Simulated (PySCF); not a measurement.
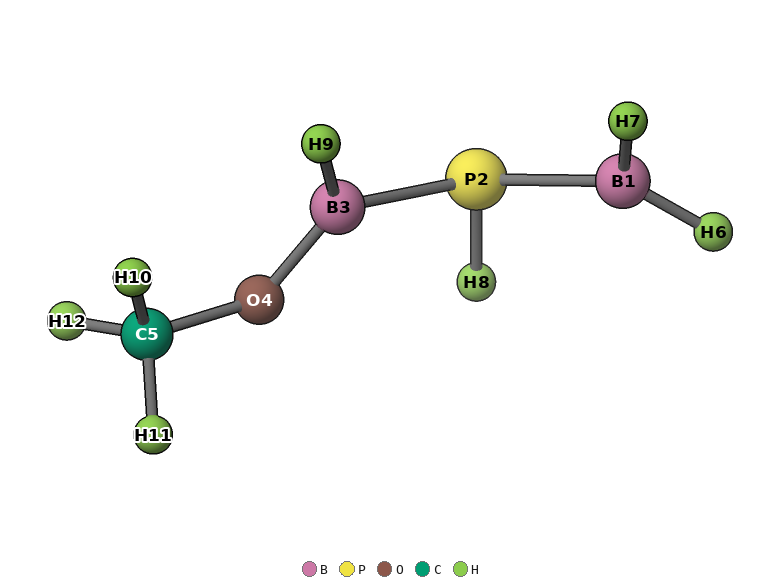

The computed structure is the end point of a GFN2-xTB optimisation. No frequency run is at hand to confirm it as a minimum. Properties computed with B3LYP/pcJ-1 indirect spin-spin coupling, non-relativistic, gas phase (PySCF 2.14.0). Isotopes: 11B, 13C, 1H, 17O, 31P.

Give the spin–spin coupling constants of these pairs, with the number of bonds between them: B1/H7, B1/H6, B3/O4, B3/H9, P2/H9, P2/O4, P2/H7, P2/H6, B3/C5, B3/H11, B3/H6.

```
   pair  bonds apart  J (Hz)
 B1, H7            1   137.6
 B1, H6            1   142.4
 B3, O4            1    −6.7
 B3, H9            1   154.4
 P2, H9            2    70.7
 P2, O4            2   −23.9
 P2, H7            2    14.6
 P2, H6            2    −3.9
 B3, C5            2    −0.7
B3, H11            3     3.6
 B3, H6            3     5.9
```

The geometry is semi-empirical. Around B, P such bond lengths and angles can be off by a tenth of an ångström or more and by several degrees, and values that hang on the shape move with them.

Cost: the B3LYP/pcJ-1 indirect spin-spin coupling run behind this (12 atoms in its input) took 22 s (wall time) on one thread (processor not recorded).
